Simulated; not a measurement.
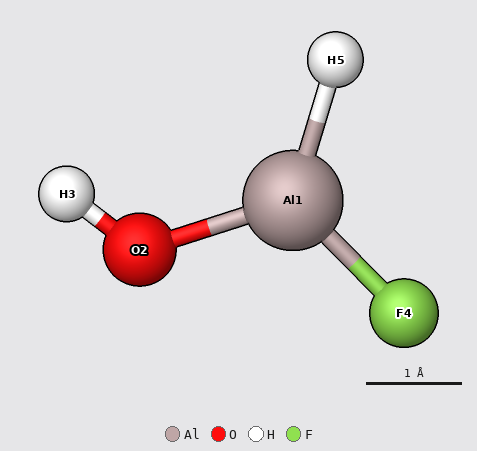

*The input geometry (ball-and-stick view, seen at a tilt; atoms are numbered from 1 in the order of the input). Sticks mark near contacts.*

Molecular dynamics, with input and output: AlH$_{2}$OF

System: AlH$_{2}$OF.
Method: RKS PBE/def2-SVP.

One setting was made poor on purpose. It belongs to a series of runs on one base structure; here: dynamics from the start. Figures and captions count atoms from 1; the log counts them from 0 in places.

### Input
```yaml
crystal:
  periodic: [false, false, false]
  atoms:
    - { symbol: Al, position_ang: [-0.049368, -0.028221, -0.01038] }
    - { symbol: O, position_ang: [-0.020572, -0.120679, 1.695722] }
    - { symbol: H, position_ang: [-0.815973, -0.170246, 2.247356] }
    - { symbol: F, position_ang: [1.446348, 0.049898, -0.756276] }
    - { symbol: H, position_ang: [-1.357435, -0.012151, -0.904322] }
basis:
  gaussian: { orbitals: def2-SVP }
hamiltonian:
  xc: pbe
md:
  timestep: 4.0
  n_steps: 40
  ensemble: nvt_langevin
  temperature: 500.0
  initial_velocities: maxwell_boltzmann
  seed: 39467
  friction: 0.05
```

Machine: 1 thread of Arm Neoverse V1, 24 GiB of memory available, shared host.

Launched with:
```bash
dft run input.yaml --threads 1 --pin off --max-ram 2048MiB --backend cpu --events-out ev --progress --plain --runs-dir out
```

### Output
```
Engine: dft, aarch64-unknown-linux-gnu
Functional definition: PBE
  parameter kappa = 0.804
  parameter beta = 0.06672455060314922
  exchange = pbe_x(kappa = kappa, mu = beta*pi^2/3)
  correlation = pbe_c(beta = beta)
600 factors; their error is unknown
mean field evaluation 1: about -11374.0043 eV, gradient 6.8e1 eV
mean field evaluation 2: about -11314.5261 eV, gradient 1.7e2 eV
mean field evaluation 4: about -11381.4840 eV, gradient 1.9e1 eV
mean field evaluation 8: about -11382.0716 eV, gradient 1.4e-1 eV
mean field evaluation 16: about -11382.0405 eV, gradient 3.6e-5 eV
mean field -11382.04047877 eV, -418.2822725708 hartree, gradient 3.6e-5 eV, S^2 0.000000; 0 other end points of the search recorded, 0 dependent functions left out
the calculation of the forces begins
reference -11382.04051427 eV, -418.2822738754 hartree; 16, 16 occupied and 40, 40 virtual orbitals, 600 factors
md step     0: t =     0.00 fs  T =   400.0 K  F+E_penalty+E_count = -11382.04047877 eV  E_kin = 0.258520 eV  (23 SCF iters)
these checks for a lower state are left out or cut short: starts, cluster_reference, orbital_swaps, neighbouring_geometries, increment
600 factors; their error is unknown
mean field -11381.86878439 eV, -418.2759629185 hartree, gradient 1.6e-5 eV, S^2 0.000000; 0 other end points of the search recorded, 0 dependent functions left out
[... from here on the field's lines of each further geometry are left out, up to the last ...]
md step     1: t =     4.00 fs  T =   445.2 K  F+E_penalty+E_count = -11381.86878439 eV  E_kin = 0.287703 eV  (27 SCF iters)
md step     2: t =     8.00 fs  T =  1445.6 K  F+E_penalty+E_count = -11381.54391254 eV  E_kin = 0.934273 eV  (26 SCF iters)
md step     3: t =    12.00 fs  T =  2090.9 K  F+E_penalty+E_count = -11377.46963669 eV  E_kin = 1.351353 eV  (33 SCF iters)
md step     4: t =    16.00 fs  T =   384.9 K  F+E_penalty+E_count = -11376.66649140 eV  E_kin = 0.248780 eV  (30 SCF iters)
md step     5: t =    20.00 fs  T =  1308.1 K  F+E_penalty+E_count = -11377.45405865 eV  E_kin = 0.845396 eV  (30 SCF iters)
md step     6: t =    24.00 fs  T =  5985.6 K  F+E_penalty+E_count = -11380.94749781 eV  E_kin = 3.868517 eV  (32 SCF iters)
md step     7: t =    28.00 fs  T = 127575341.3 K  F+E_penalty+E_count = -11155.53329316 eV  E_kin = 82451.942375 eV  (37 SCF iters)
md step     8: t =    32.00 fs  T = 340081784.1 K  F+E_penalty+E_count = -11368.54533182 eV  E_kin = 219794.855248 eV  (572 SCF iters)
md step     9: t =    36.00 fs  T = 227935817.1 K  F+E_penalty+E_count = -11368.38302452 eV  E_kin = 147314.917383 eV  (258 SCF iters)
md step    10: t =    40.00 fs  T = 152677420.9 K  F+E_penalty+E_count = -11368.36617782 eV  E_kin = 98675.416294 eV  (287 SCF iters)
md step    11: t =    44.00 fs  T = 102429084.5 K  F+E_penalty+E_count = -11368.52149510 eV  E_kin = 66199.916736 eV  (220 SCF iters)
md step    12: t =    48.00 fs  T = 68597812.5 K  F+E_penalty+E_count = -11368.44041266 eV  E_kin = 44334.765835 eV  (256 SCF iters)
md step    13: t =    52.00 fs  T = 46000244.6 K  F+E_penalty+E_count = -11368.49748272 eV  E_kin = 29729.957809 eV  (259 SCF iters)
md step    14: t =    56.00 fs  T = 30854460.6 K  F+E_penalty+E_count = -11368.50907972 eV  E_kin = 19941.237730 eV  (253 SCF iters)
md step    15: t =    60.00 fs  T = 20669195.7 K  F+E_penalty+E_count = -11368.51389501 eV  E_kin = 13358.501087 eV  (256 SCF iters)
md step    16: t =    64.00 fs  T = 13849451.2 K  F+E_penalty+E_count = -11368.52428599 eV  E_kin = 8950.900251 eV  (171 SCF iters)
md step    17: t =    68.00 fs  T = 9241267.9 K  F+E_penalty+E_count = -11368.53518625 eV  E_kin = 5972.631401 eV  (217 SCF iters)
md step    18: t =    72.00 fs  T = 6185571.7 K  F+E_penalty+E_count = -11368.52412830 eV  E_kin = 3997.734941 eV  (195 SCF iters)
md step    19: t =    76.00 fs  T = 4159055.6 K  F+E_penalty+E_count = -11368.49384489 eV  E_kin = 2687.997611 eV  (224 SCF iters)
md step    20: t =    80.00 fs  T = 2782201.6 K  F+E_penalty+E_count = -11368.48924272 eV  E_kin = 1798.136908 eV  (218 SCF iters)
md step    21: t =    84.00 fs  T = 1860849.7 K  F+E_penalty+E_count = -11368.51825625 eV  E_kin = 1202.667166 eV  (174 SCF iters)
md step    22: t =    88.00 fs  T = 1252167.0 K  F+E_penalty+E_count = -11368.52144374 eV  E_kin = 809.275539 eV  (225 SCF iters)
md step    23: t =    92.00 fs  T = 845630.4 K  F+E_penalty+E_count = -11368.50736977 eV  E_kin = 546.530893 eV  (190 SCF iters)
md step    24: t =    96.00 fs  T = 571792.9 K  F+E_penalty+E_count = -11368.51845380 eV  E_kin = 369.549748 eV  (143 SCF iters)
md step    25: t =   100.00 fs  T = 378317.4 K  F+E_penalty+E_count = -11368.52793544 eV  E_kin = 244.506563 eV  (174 SCF iters)
md step    26: t =   104.00 fs  T = 248332.3 K  F+E_penalty+E_count = -11368.52061814 eV  E_kin = 160.497153 eV  (172 SCF iters)
md step    27: t =   108.00 fs  T = 170281.1 K  F+E_penalty+E_count = -11368.50664782 eV  E_kin = 110.052697 eV  (260 SCF iters)
md step    28: t =   112.00 fs  T = 117470.1 K  F+E_penalty+E_count = -11368.51531769 eV  E_kin = 75.920897 eV  (252 SCF iters)
md step    29: t =   116.00 fs  T = 78745.8 K  F+E_penalty+E_count = -11368.52673481 eV  E_kin = 50.893415 eV  (252 SCF iters)
md step    30: t =   120.00 fs  T = 52376.5 K  F+E_penalty+E_count = -11368.52510789 eV  E_kin = 33.850947 eV  (184 SCF iters)
md step    31: t =   124.00 fs  T = 35295.3 K  F+E_penalty+E_count = -11368.49027730 eV  E_kin = 22.811357 eV  (216 SCF iters)
md step    32: t =   128.00 fs  T = 24663.0 K  F+E_penalty+E_count = -11368.50636644 eV  E_kin = 15.939710 eV  (250 SCF iters)
md step    33: t =   132.00 fs  T = 19086.5 K  F+E_penalty+E_count = -11368.52782157 eV  E_kin = 12.335621 eV  (213 SCF iters)
md step    34: t =   136.00 fs  T = 13713.5 K  F+E_penalty+E_count = -11368.51982457 eV  E_kin = 8.863040 eV  (250 SCF iters)
md step    35: t =   140.00 fs  T =  9074.9 K  F+E_penalty+E_count = -11368.49430803 eV  E_kin = 5.865098 eV  (176 SCF iters)
md step    36: t =   144.00 fs  T =  6461.5 K  F+E_penalty+E_count = -11368.46858628 eV  E_kin = 4.176055 eV  (221 SCF iters)
md step    37: t =   148.00 fs  T =  4686.4 K  F+E_penalty+E_count = -11368.42096763 eV  E_kin = 3.028850 eV  (219 SCF iters)
md step    38: t =   152.00 fs  T =  3601.3 K  F+E_penalty+E_count = -11368.45695386 eV  E_kin = 2.327523 eV  (211 SCF iters)
md step    39: t =   156.00 fs  T =  2766.6 K  F+E_penalty+E_count = -11368.48726554 eV  E_kin = 1.788048 eV  (185 SCF iters)
the calculation of the forces begins
reference -11368.51775161 eV, -417.7853215134 hartree; 16, 16 occupied and 40, 40 virtual orbitals, 600 factors
600 factors; their error is unknown
mean field evaluation 1152: about -11368.5178 eV, gradient 1.7e-3 eV
mean field evaluation 1184: about -11354.9333 eV, gradient 1.4e1 eV
mean field evaluation 1216: about -11368.5177 eV, gradient 9.5e-6 eV
mean field evaluation 1248: about -11368.4964 eV, gradient 2.0e0 eV
mean field evaluation 1280: about -11368.5174 eV, gradient 9.2e-2 eV
mean field evaluation 1312: about -11366.7682 eV, gradient 2.6e1 eV
mean field evaluation 1344: about -11367.4576 eV, gradient 2.1e1 eV
mean field evaluation 1376: about -11368.5177 eV, gradient 6.7e-7 eV
mean field -11368.51769256 eV, -417.7853193436 hartree, gradient 3.3e-8 eV, S^2 0.000000; 11 other end points of the search recorded, 0 dependent functions left out
the calculation of the forces begins
reference -11368.51775161 eV, -417.7853215134 hartree; 16, 16 occupied and 40, 40 virtual orbitals, 600 factors
md step    40: t =   160.00 fs  T =  2195.8 K  F+E_penalty+E_count = -11368.51769256 eV  E_kin = 1.419135 eV  (1345 SCF iters)
```

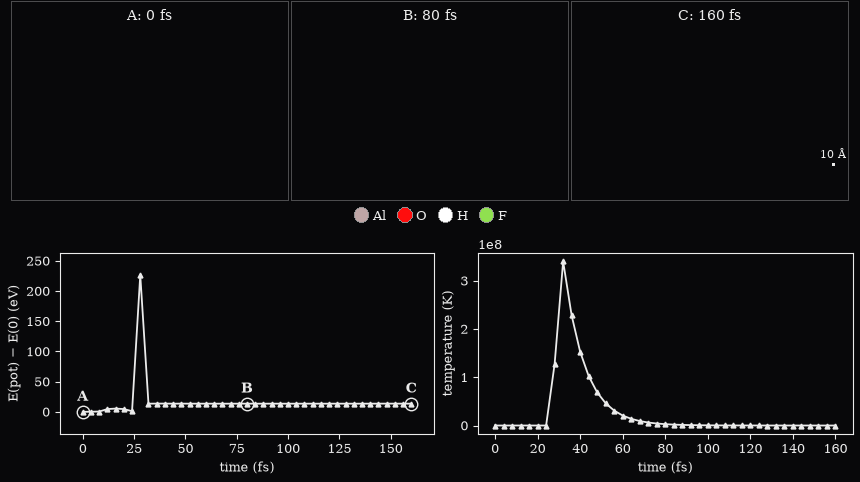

*Frames of the molecular dynamics (ball-and-stick, seen on its broad side) above the curves, on which the letters mark them.*

The trajectory kept here has 41 frames over 160 fs. The temperature starts at 400 K, ranges from 385 to 340081784 K and averages 403796 K over the second half. The potential energy ends 13.523 eV above its first value. After an unweighted best fit of the last frame on the first, the root-mean-square displacement is 625.93 Å, and H3 has moved furthest (1249.45 Å).

```
Total energy: -11368.51775161 eV, -417.7853215134 hartree
Atom 0 at    -0.077767    -0.269483    -0.171907 Å, force     0.115955     0.467353     0.154362 eV/Å
Atom 1 at   -53.467959   -74.245920    34.546440 Å, force     0.000067    -0.000001    -0.000063 eV/Å
Atom 2 at   851.417661  1174.249072  -517.495315 Å, force     0.000002    -0.000003    -0.000003 eV/Å
Atom 3 at     1.437704     0.187148    -0.745993 Å, force    -0.137601    -0.174378    -0.008688 eV/Å
Atom 4 at    -0.848500     0.865334     0.747418 Å, force     0.021578    -0.292972    -0.145608 eV/Å
Dipole moment:    -7.400057    -9.933866     3.975892 e Å
```

### Trajectory as extended XYZ (Å, eV, eV/Å), 18 of the 41 frames kept, from step=0 to step=40
```
5
Properties=species:S:1:pos:R:3:forces:R:3 step=0 time_fs=0.0 energy=-11382.04048 temperature=400.0
Al   -0.0494   -0.0282   -0.0104   -0.0141  -0.0009   0.0100
O    -0.0206   -0.1207    1.6957    0.0026   0.0004  -0.0029
H    -0.8160   -0.1702    2.2474   -0.0007  -0.0002   0.0010
F     1.4463    0.0499   -0.7563   -0.0026   0.0002  -0.0065
H    -1.3574   -0.0122   -0.9043    0.0148   0.0005  -0.0016
5
Properties=species:S:1:pos:R:3:forces:R:3 step=2 time_fs=8.0 energy=-11381.54391 temperature=1445.6
Al   -0.0716    0.0193    0.0027    0.6771  -0.7184  -1.9268
O    -0.0097   -0.1544    1.6817    5.7594   1.5237  -2.5575
H    -0.7754   -0.3371    2.0602   -6.0483  -1.4330   3.4166
F     1.4838    0.0261   -0.7485   -1.2874   0.2266   0.4757
H    -1.4528   -0.2540   -0.9244    0.8992   0.4012   0.5920
5
Properties=species:S:1:pos:R:3:forces:R:3 step=5 time_fs=20.0 energy=-11377.45406 temperature=1308.1
Al   -0.1172    0.0765   -0.0243    0.0689  -1.3143  -0.7419
O     0.0545   -0.1501    1.6782   -2.9033  -0.4640   2.1156
H    -1.6163   -0.5453    2.5194    3.0849   0.8134  -1.8004
F     1.4437    0.0110   -0.7242   -0.8469   0.3893   0.1726
H    -1.4631   -0.3619   -0.8743    0.5965   0.5757   0.2540
5
Properties=species:S:1:pos:R:3:forces:R:3 step=7 time_fs=28.0 energy=-11155.53329 temperature=127575341.3
Al   -0.1209    0.0769   -0.0382    0.2855  -2.1045   2.6306
O     0.0136   -0.2185    1.7780  -1101.4905 -1527.1268 671.4407
H     0.1264   -0.0615    1.7079  1102.2002 1528.5758 -673.0286
F     1.3840    0.0247   -0.7306    0.3318   0.4873  -0.1341
H    -1.3747   -0.1682   -0.7893   -1.3271   0.1682  -0.9086
5
Properties=species:S:1:pos:R:3:forces:R:3 step=9 time_fs=36.0 energy=-11368.38302 temperature=227935817.1
Al   -0.1338    0.0536   -0.0063   -2.0841   0.1306  -0.1540
O   -17.5980  -24.6251   12.5720    0.0003   0.0005  -0.0002
H   281.0593  387.5112 -169.5999    0.0000   0.0000   0.0000
F     1.3358    0.0410   -0.7421    0.8640  -0.0026  -0.4849
H    -1.7018    0.2249   -0.8907    1.2199  -0.1286   0.6391
5
Properties=species:S:1:pos:R:3:forces:R:3 step=12 time_fs=48.0 energy=-11368.44041 temperature=68597812.5
Al   -0.1984    0.0239    0.0363    2.1449  -0.5828   0.3143
O   -33.7300  -46.9847   22.4925    0.0001   0.0001  -0.0001
H   538.7431  743.0057 -326.7398    0.0000   0.0000   0.0000
F     1.3319    0.0333   -0.7314   -0.8740   0.0236   0.3712
H    -1.4750    0.5507   -0.5715   -1.2709   0.5590  -0.6855
5
Properties=species:S:1:pos:R:3:forces:R:3 step=14 time_fs=56.0 energy=-11368.50908 temperature=30854460.6
Al   -0.2118   -0.0070    0.0173    0.4893   0.2202  -0.5530
O   -40.1732  -55.9491   26.4855    0.0000   0.0001   0.0000
H   642.1364  885.4800 -389.8573    0.0000   0.0000   0.0000
F     1.3395    0.0532   -0.7078   -0.8750  -0.0197   0.3860
H    -1.5429    0.7424   -0.6509    0.3857  -0.2006   0.1670
5
Properties=species:S:1:pos:R:3:forces:R:3 step=16 time_fs=64.0 energy=-11368.52429 temperature=13849451.2
Al   -0.2224   -0.0513    0.0010    0.7677   0.0922  -0.3528
O   -44.4894  -61.9539   29.2190    0.0000   0.0001   0.0000
H   711.3892  981.0405 -432.0988    0.0000   0.0000   0.0000
F     1.3473    0.0933   -0.6551   -0.7248  -0.0892   0.3361
H    -1.4692    0.6789   -0.7287   -0.0430  -0.0031   0.0167
5
Properties=species:S:1:pos:R:3:forces:R:3 step=19 time_fs=76.0 energy=-11368.49385 temperature=4159055.6
Al   -0.1713   -0.1210    0.0040   -1.3711  -0.4071   0.6751
O   -48.4010  -67.4531   31.7176    0.0000   0.0002   0.0001
H   774.5980 1068.6451 -470.8368    0.0000   0.0000   0.0000
F     1.3288    0.1506   -0.5566    1.5426   0.2908  -0.5885
H    -1.4598    0.6529   -0.5457   -0.1715   0.1162  -0.0867
5
Properties=species:S:1:pos:R:3:forces:R:3 step=21 time_fs=84.0 energy=-11368.51826 temperature=1860849.7
Al   -0.1545   -0.1705    0.0309   -0.9341  -0.1734   0.3004
O   -49.9622  -69.6839   32.7117    0.0001   0.0000   0.0000
H   799.9128 1103.7430 -486.3796    0.0000   0.0000   0.0000
F     1.3673    0.1736   -0.5056    0.6765   0.2357  -0.3009
H    -1.5290    0.6494   -0.3413    0.2575  -0.0623   0.0006
5
Properties=species:S:1:pos:R:3:forces:R:3 step=24 time_fs=96.0 energy=-11368.51845 temperature=571792.9
Al   -0.0913   -0.2286    0.0409    0.7716  -0.1143  -0.1187
O   -51.3984  -71.7446   33.5527    0.0000   0.0001   0.0000
H   823.2963 1136.0275 -500.5056    0.0000   0.0000   0.0000
F     1.4771    0.2217   -0.4408   -0.6727  -0.0838   0.1681
H    -1.4102    0.6802   -0.0078   -0.0988   0.1980  -0.0494
5
Properties=species:S:1:pos:R:3:forces:R:3 step=26 time_fs=104.0 energy=-11368.52062 temperature=248332.3
Al   -0.0396   -0.2595    0.0085   -0.7440  -0.2788   0.2214
O   -51.9723  -72.5369   33.8992    0.0000   0.0001   0.0000
H   832.7428 1148.9668 -506.1210    0.0000   0.0000   0.0000
F     1.4696    0.2556   -0.4321    0.5301   0.2958  -0.1733
H    -1.3842    0.6590    0.1806    0.2139  -0.0170  -0.0481
5
Properties=species:S:1:pos:R:3:forces:R:3 step=28 time_fs=112.0 energy=-11368.51532 temperature=117470.1
Al   -0.0352   -0.3042   -0.0424   -0.9830  -0.4760   0.2658
O   -52.3577  -73.0879   34.1522    0.0000   0.0001   0.0000
H   839.1251 1157.5958 -509.8402    0.0000   0.0000   0.0000
F     1.4465    0.2805   -0.4438    0.8799   0.4404  -0.2379
H    -1.3478    0.5836    0.3219    0.1031   0.0355  -0.0280
5
Properties=species:S:1:pos:R:3:forces:R:3 step=31 time_fs=124.0 energy=-11368.49028 temperature=35295.3
Al   -0.0904   -0.3316   -0.1078    0.4885   0.5782  -0.0356
O   -52.7334  -73.6352   34.4178    0.0000   0.0000   0.0000
H   845.0667 1165.5497 -513.2511    0.0000   0.0000   0.0000
F     1.4615    0.2956   -0.4951   -0.9890  -0.3212   0.2646
H    -1.3634    0.5658    0.5299    0.5005  -0.2571  -0.2290
5
Properties=species:S:1:pos:R:3:forces:R:3 step=33 time_fs=132.0 energy=-11368.52782 temperature=19086.5
Al   -0.0853   -0.3113   -0.1509    0.6078   0.2221  -0.1655
O   -52.9333  -73.8856   34.5139    0.0001   0.0000   0.0000
H   847.3934 1168.8088 -514.7375    0.0000   0.0000   0.0000
F     1.4468    0.3047   -0.5430   -0.4768  -0.2512   0.0957
H    -1.0960    0.6102    0.6967   -0.1310   0.0292   0.0698
5
Properties=species:S:1:pos:R:3:forces:R:3 step=35 time_fs=140.0 energy=-11368.49431 temperature=9074.9
Al   -0.0610   -0.2733   -0.1695   -0.4286   0.2962   0.3897
O   -53.1008  -74.0784   34.5598    0.0000   0.0001   0.0000
H   849.0671 1171.0816 -515.9618    0.0000   0.0000   0.0000
F     1.4404    0.2911   -0.5971    0.5283  -0.0154  -0.2757
H    -0.8322    0.7762    0.8341   -0.0997  -0.2808  -0.1140
5
Properties=species:S:1:pos:R:3:forces:R:3 step=38 time_fs=152.0 energy=-11368.45695 temperature=3601.3
Al   -0.0552   -0.2802   -0.1744    0.2520   0.0783  -0.0958
O   -53.3259  -74.2001   34.5485    0.0000   0.0000   0.0000
H   850.6792 1173.2451 -517.1344    0.0000   0.0000   0.0000
F     1.4376    0.2514   -0.7080    0.2472  -0.2316  -0.2481
H    -0.6728    0.8648    0.7292   -0.4992   0.1532   0.3440
5
Properties=species:S:1:pos:R:3:forces:R:3 step=40 time_fs=160.0 energy=-11368.51769 temperature=2195.8
Al   -0.0778   -0.2695   -0.1719    0.1160   0.4674   0.1544
O   -53.4680  -74.2459   34.5464    0.0001   0.0000  -0.0001
H   851.4177 1174.2491 -517.4953    0.0000   0.0000   0.0000
F     1.4377    0.1871   -0.7460   -0.1376  -0.1744  -0.0087
H    -0.8485    0.8653    0.7474    0.0216  -0.2930  -0.1456
```

### Results in brief

```csv
quantity,value
outcome,finished
mean temperature over the second half,403796 K
trajectory,"40 steps, 160 fs"
ensemble,nvt_langevin
temperature in the input,500.0 K
time step,4.0 fs
potential energy (last step),−11368.5178 eV
mean-field energy (last step),−11368.5178 eV
largest force (length of the vector) (last step),0.506 eV/Å
wall time,4.9 min
peak memory,0.095 GiB
```

### Remarks

A deliberately poor setting: time step. So short a trajectory is not equilibrated. The logged temperature at the start can lie below the typed one, since it is counted over all degrees of freedom. The temperature stays far from the 500 K of the thermostat over the second half: the run isn't equilibrated. The integration failed: the conserved energy drifts or the temperature runs away, so the later frames and the averages aren't results; the time step is too long for this system.
